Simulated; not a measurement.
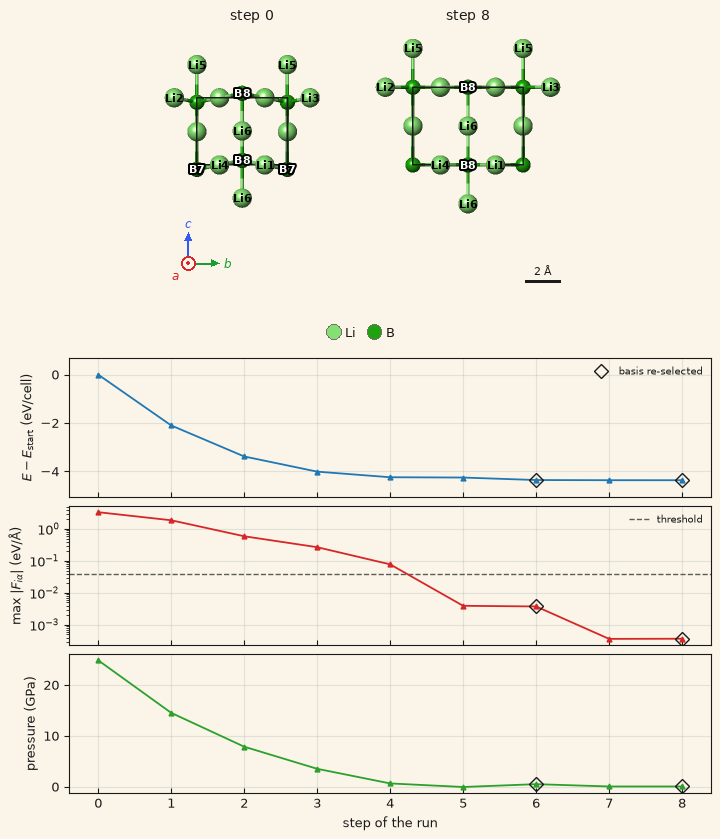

First and last geometry of a relaxation of a crystal of Li$_{3}$B (a generated structure, set up in P4/nmm) (coarse preliminary run), with the history of the run. The picture is a ball-and-stick view of the cell of the calculation, seen along the a axis.

Level of theory: DFT PBE, scalar-relativistic, plane waves, PAW. Set-up: plane-wave cutoff 420 eV; k-point mesh 4 × 4 × 4; occupations gaussian; smearing width 0.1 eV; no spin polarisation; cell and atoms relaxed; force threshold 0.04 eV/Å; at most 70 steps.

### What do the curves and the structures tell?

It converged. Over 6 accepted moves (8 points after the start) the energy falls by 4.363 eV per cell of the calculation. Largest force component: 3.3 eV/Å at the start, 0.00037 eV/Å at the end. Pressure: 24.85 GPa at the start and 0.06 GPa at the end. The SCF was repeated twice at an unchanged geometry on a basis and grid sized afresh for the cell, which shifted the energy by 0.103 eV per cell of the calculation at most. The largest moves relative to the cell, 0.29 Å, are those of B7 and B8. B8 goes along −c. By element the largest moves are B 0.29 Å, Li 0.03 Å. The volume changes by +71.2 %, with a = b 5.179 → 6.301 Å (+21.7 %), c 3.843 → 4.444 Å (+15.6 %). Near-neighbour distances that change, for instance: Li5–B7 1.689 → 2.222 Å, Li1–B7 1.849 → 2.228 Å, Li5–B7 (another image) 2.153 → 2.222 Å. Bond angles that change, for instance: Li1–B8–Li3 164.1° → 180.0°, Li1–B8–Li6 82.1° → 90.0°, Li1–B8–Li6 97.9° → 90.0°. The space group (tolerance 0.01 Å) goes from P4/nmm (No. 129) to P4/mmm (No. 123).

Limits of the set-up: the k-point mesh may be coarse for a cell with partly filled bands.

Run time: the PBE cell relaxation behind this (8 atoms in its input) took 53 s of wall time on one thread of Arm Neoverse N1, with a peak memory of 0.39 GiB. The command was `dft run input.yaml --threads 1 --pin off --max-ram 2048MiB --backend cpu --events-out ev --progress --plain --runs-dir out`. The host was shared, so the time is rough. The program was a development build.
